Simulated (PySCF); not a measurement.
## Geometry relaxation of C$_{2}$H$_{4}$O$_{3}$Si

C$_{2}$H$_{4}$O$_{3}$Si, SMILES C#C[Si](O)(O)O, computed with PBE0-D3(BJ)/def2-SVP geometry optimisation, gas phase (PySCF 2.14.0).

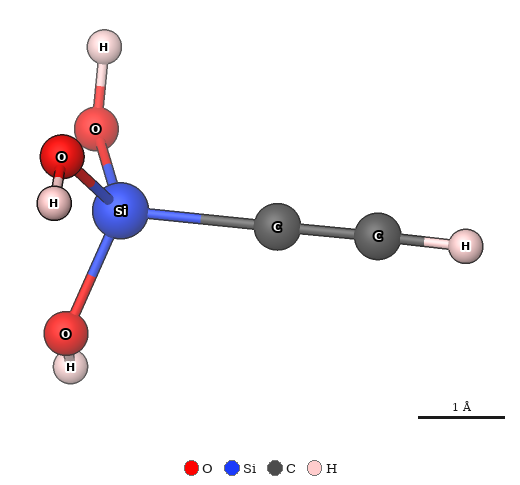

Fig. 1: The input geometry (ball-and-stick view, seen at a tilt).

### Summary

```tsv
quantity	value
outcome	converged
total energy	−593.091754 hartree
dipole moment	2.45 D
point group	C1
hardware	1 CPU thread, shared host
wall time	76 s
peak memory	0.56 GiB
```

### Input
```
{"job": {"xc": "PBE0", "basis": "def2-SVP", "d3": "d3bj", "grid": 2, "kind": "geom", "shake": 0.01}, "charge": 0, "multiplicity": 1}
O     -1.392351     0.842118    -0.929161
Si    -0.549763     0.056890     0.174448
O     -0.602086     0.887616     1.564074
O     -1.190231    -1.392197     0.409618
C      1.211566    -0.143498    -0.411692
C      2.346164    -0.262043    -0.771148
H     -1.300135     1.808734    -1.009837
H     -0.315970     0.458567     2.375430
H     -1.508274    -1.898209    -0.320172
H      3.342630    -0.383560    -1.080085
```

The first line tells a small driver script what to run in PySCF; the rest is the geometry in Å.

Run as:
```bash
OMP_NUM_THREADS=1 python <driver script> task.json out
```

### The program's output
```
step   0  E = -593.08548785  max force = 0.052490
step   1  E = -593.09103283  max force = 0.005645
step   2  E = -593.09114592  max force = 0.001429
step   3  E = -593.09123727  max force = 0.002734
step   4  E = -593.09139111  max force = 0.003713
step   5  E = -593.09154551  max force = 0.003497
step   6  E = -593.09166987  max force = 0.002742
step   7  E = -593.09174001  max force = 0.000852
step   8  E = -593.09175122  max force = 0.000541
step   9  E = -593.09175439  max force = 0.000283
optimisation converged
```

### Trajectory as extended XYZ (Å, eV, eV/Å), 10 frames, from step=0 to step=9
```
10
Properties=species:S:1:pos:R:3:forces:R:3 step=0 energy=-16138.67815
O    -1.3923    0.8421   -0.9292   -0.9093   1.7038  -1.3453
Si   -0.5498    0.0569    0.1744    1.9693  -0.0709   0.0915
O    -0.6021    0.8876    1.5641    0.0870   0.4376   0.8361
O    -1.1902   -1.3922    0.4096   -0.3441  -0.9158   0.9084
C     1.2116   -0.1435   -0.4117   -2.6992   0.3683   0.9643
C     2.3462   -0.2620   -0.7712    1.2009  -0.1655  -0.3736
H    -1.3001    1.8087   -1.0098   -0.0548  -0.7591   0.0291
H    -0.3160    0.4586    2.3754    0.0180   0.0428  -0.0579
H    -1.5083   -1.8982   -0.3202   -0.2796  -0.5413  -0.7190
H     3.3426   -0.3836   -1.0801    1.0117  -0.0998  -0.3334
10
Properties=species:S:1:pos:R:3:forces:R:3 step=1 energy=-16138.82904
O    -1.4068    0.8215   -0.9908   -0.1001  -0.2797   0.0014
Si   -0.5554    0.0199    0.1615    0.1558   0.0673   0.0973
O    -0.6119    0.8765    1.5656   -0.0976  -0.0078  -0.0619
O    -1.2268   -1.4597    0.3930   -0.0784  -0.0754  -0.0115
C     1.1990   -0.1613   -0.3518   -0.1283  -0.0241  -0.0420
C     2.3542   -0.2899   -0.7105    0.1371  -0.0069  -0.0036
H    -1.2642    1.7613   -1.0861    0.0773   0.2903  -0.0390
H    -0.2982    0.4499    2.3664    0.0484  -0.0208   0.0199
H    -1.5070   -1.9675   -0.3740    0.0529   0.0501   0.0268
H     3.3804   -0.4025   -1.0188   -0.0672   0.0070   0.0127
10
Properties=species:S:1:pos:R:3:forces:R:3 step=2 energy=-16138.83212
O    -1.4059    0.8199   -0.9908   -0.0485   0.0374  -0.0183
Si   -0.5561    0.0208    0.1656    0.0735   0.0417   0.0400
O    -0.6203    0.8769    1.5684   -0.0577  -0.0172  -0.0035
O    -1.2291   -1.4591    0.3950   -0.0539  -0.0264   0.0332
C     1.1946   -0.1640   -0.3517   -0.0112  -0.0208  -0.0417
C     2.3506   -0.2928   -0.7096    0.0046   0.0081   0.0285
H    -1.2526    1.7632   -1.0932    0.0291  -0.0272  -0.0060
H    -0.2963    0.4521    2.3670    0.0331   0.0032  -0.0061
H    -1.4963   -1.9641   -0.3772    0.0303   0.0037  -0.0194
H     3.3747   -0.4048   -1.0188    0.0007  -0.0025  -0.0068
10
Properties=species:S:1:pos:R:3:forces:R:3 step=3 energy=-16138.83460
O    -1.4071    0.8211   -0.9908   -0.0076   0.1406   0.0034
Si   -0.5604    0.0228    0.1703   -0.0046  -0.0029  -0.0255
O    -0.6321    0.8772    1.5727   -0.0191  -0.0200   0.0344
O    -1.2374   -1.4571    0.3971   -0.0317   0.0238   0.0407
C     1.1875   -0.1679   -0.3510    0.0475  -0.0074  -0.0177
C     2.3448   -0.2969   -0.7058   -0.0545   0.0133   0.0319
H    -1.2317    1.7615   -1.1045    0.0020  -0.1316  -0.0003
H    -0.2872    0.4574    2.3659    0.0211   0.0208  -0.0182
H    -1.4809   -1.9610   -0.3832    0.0170  -0.0291  -0.0363
H     3.3678   -0.4090   -1.0160    0.0300  -0.0075  -0.0124
10
Properties=species:S:1:pos:R:3:forces:R:3 step=4 energy=-16138.83879
O    -1.4129    0.8299   -0.9892    0.0563   0.1876   0.0506
Si   -0.5746    0.0264    0.1777   -0.1158  -0.0675  -0.1108
O    -0.6541    0.8755    1.5814    0.0348  -0.0200   0.0701
O    -1.2628   -1.4523    0.3980    0.0035   0.0969   0.0052
C     1.1703   -0.1761   -0.3478    0.0921   0.0156   0.0319
C     2.3306   -0.3052   -0.6932   -0.0881   0.0110   0.0109
H    -1.1826    1.7559   -1.1320   -0.0361  -0.1909   0.0010
H    -0.2560    0.4729    2.3590    0.0024   0.0382  -0.0249
H    -1.4477   -1.9604   -0.3958    0.0048  -0.0607  -0.0256
H     3.3531   -0.4184   -1.0035    0.0461  -0.0102  -0.0084
10
Properties=species:S:1:pos:R:3:forces:R:3 step=5 energy=-16138.84299
O    -1.4228    0.8475   -0.9843    0.0976   0.1419   0.0779
Si   -0.5957    0.0302    0.1830   -0.1798  -0.1008  -0.1423
O    -0.6751    0.8699    1.5917    0.0673  -0.0129   0.0705
O    -1.2993   -1.4449    0.3920    0.0413   0.1349  -0.0430
C     1.1487   -0.1845   -0.3420    0.0948   0.0319   0.0704
C     2.3127   -0.3142   -0.6743   -0.0824   0.0013  -0.0204
H    -1.1241    1.7462   -1.1681   -0.0586  -0.1593   0.0002
H    -0.2088    0.4953    2.3454   -0.0143   0.0371  -0.0212
H    -1.4085   -1.9670   -0.4076   -0.0073  -0.0661   0.0056
H     3.3362   -0.4302   -0.9811    0.0415  -0.0081   0.0023
10
Properties=species:S:1:pos:R:3:forces:R:3 step=6 energy=-16138.84637
O    -1.4321    0.8660   -0.9786    0.0740   0.0378   0.0687
Si   -0.6137    0.0331    0.1827   -0.1410  -0.0811  -0.0961
O    -0.6841    0.8633    1.5980    0.0502  -0.0008   0.0358
O    -1.3290   -1.4371    0.3817    0.0517   0.1040  -0.0630
C     1.1334   -0.1885   -0.3356    0.0551   0.0325   0.0701
C     2.2999   -0.3199   -0.6578   -0.0404  -0.0102  -0.0402
H    -1.0861    1.7373   -1.1979   -0.0388  -0.0589  -0.0082
H    -0.1674    0.5140    2.3302   -0.0150   0.0177  -0.0099
H    -1.3832   -1.9801   -0.4105   -0.0141  -0.0387   0.0309
H     3.3258   -0.4398   -0.9577    0.0183  -0.0021   0.0120
10
Properties=species:S:1:pos:R:3:forces:R:3 step=7 energy=-16138.84828
O    -1.4365    0.8734   -0.9768    0.0083  -0.0426   0.0367
Si   -0.6201    0.0341    0.1782   -0.0281  -0.0286  -0.0142
O    -0.6803    0.8618    1.5965   -0.0016   0.0067  -0.0060
O    -1.3375   -1.4325    0.3754    0.0203   0.0326  -0.0438
C     1.1314   -0.1865   -0.3308    0.0027   0.0186   0.0350
C     2.2979   -0.3206   -0.6513    0.0056  -0.0156  -0.0345
H    -1.0837    1.7360   -1.2102    0.0034   0.0314  -0.0186
H    -0.1514    0.5195    2.3224    0.0009  -0.0025   0.0018
H    -1.3825   -1.9934   -0.4047   -0.0056  -0.0034   0.0309
H     3.3260   -0.4436   -0.9441   -0.0059   0.0033   0.0129
10
Properties=species:S:1:pos:R:3:forces:R:3 step=8 energy=-16138.84859
O    -1.4362    0.8723   -0.9778   -0.0081  -0.0278   0.0072
Si   -0.6192    0.0346    0.1763    0.0125  -0.0037   0.0089
O    -0.6789    0.8639    1.5940   -0.0129   0.0052  -0.0095
O    -1.3354   -1.4308    0.3749    0.0009   0.0010  -0.0149
C     1.1340   -0.1842   -0.3285   -0.0084   0.0097   0.0148
C     2.2995   -0.3208   -0.6515    0.0084  -0.0121  -0.0192
H    -1.0899    1.7370   -1.2132    0.0080   0.0255  -0.0111
H    -0.1537    0.5199    2.3217    0.0038  -0.0040   0.0023
H    -1.3852   -1.9987   -0.3994    0.0013   0.0031   0.0145
H     3.3282   -0.4451   -0.9419   -0.0055   0.0030   0.0069
10
Properties=species:S:1:pos:R:3:forces:R:3 step=9 energy=-16138.84867
O    -1.4351    0.8712   -0.9796   -0.0063  -0.0047  -0.0077
Si   -0.6188    0.0357    0.1761    0.0146   0.0040   0.0073
O    -0.6815    0.8663    1.5929   -0.0073   0.0037  -0.0040
O    -1.3346   -1.4292    0.3755   -0.0054  -0.0083   0.0039
C     1.1349   -0.1830   -0.3262   -0.0027   0.0055   0.0062
C     2.2996   -0.3222   -0.6513    0.0012  -0.0075  -0.0082
H    -1.0901    1.7360   -1.2179    0.0030   0.0055  -0.0024
H    -0.1568    0.5228    2.3213    0.0009  -0.0014   0.0007
H    -1.3824   -2.0017   -0.3952    0.0034   0.0016   0.0019
H     3.3281   -0.4478   -0.9409   -0.0014   0.0016   0.0023
```

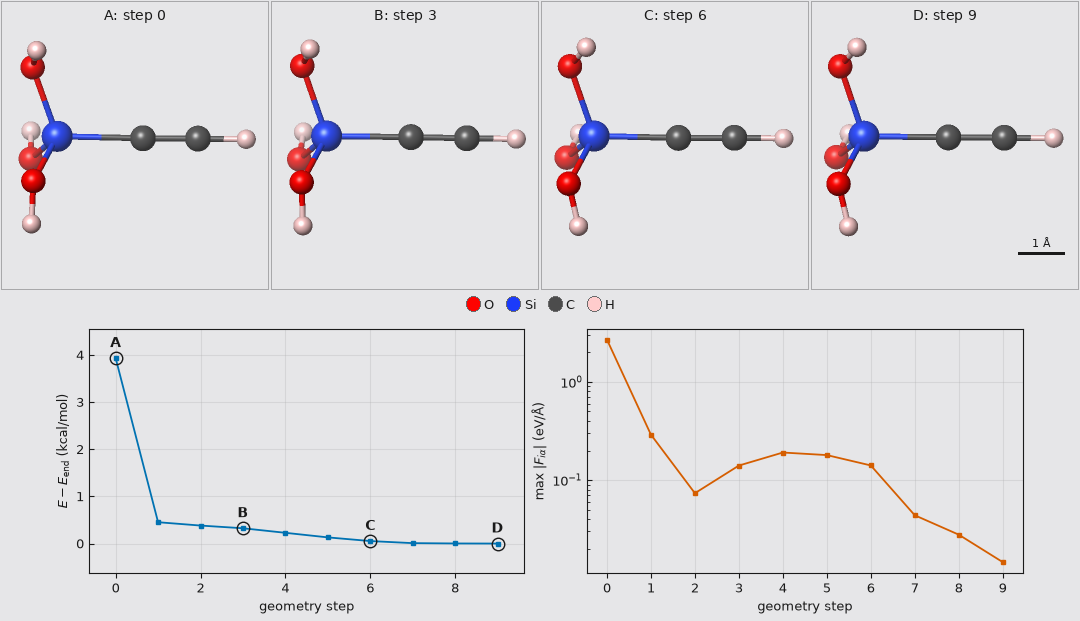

Fig. 2: Frames of the relaxation (ball-and-stick view, seen at a tilt) above the curves, on which the letters mark them (steps are counted from 0).

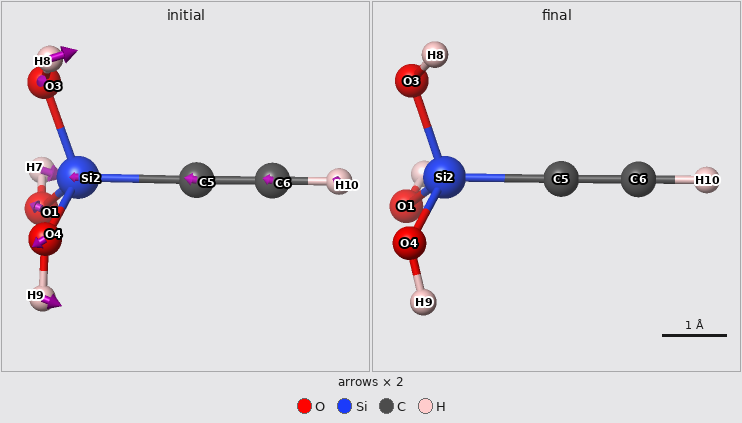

Fig. 3: Before (left) and after (right) the relaxation, at one scale (ball-and-stick view, seen at a tilt). The pink arrows give the displacements, magnified 2 times. H8 moves most after the best rigid fit: 0.23 Å. By element the largest moves are H 0.23 Å, O 0.12 Å, C 0.10 Å, Si 0.07 Å. Among the contacts that change: O1–Si2 1.595 → 1.643 Å, Si2–C5 1.867 → 1.837 Å, C6–H10 1.050 → 1.076 Å, Si2–O3 1.620 → 1.643 Å. Among the angles that change: Si2–O4–H9 120.4° → 117.1°, Si2–O3–H8 119.0° → 116.9°. The energy falls by 3.93 kcal/mol in 9 geometry steps. Largest force component: 2.7 eV/Å at the start, 0.015 eV/Å at the end. (Atoms are counted from 1 in the order of the input.)

Hardware used: one thread of Arm Neoverse V1. The machine was shared with other jobs.
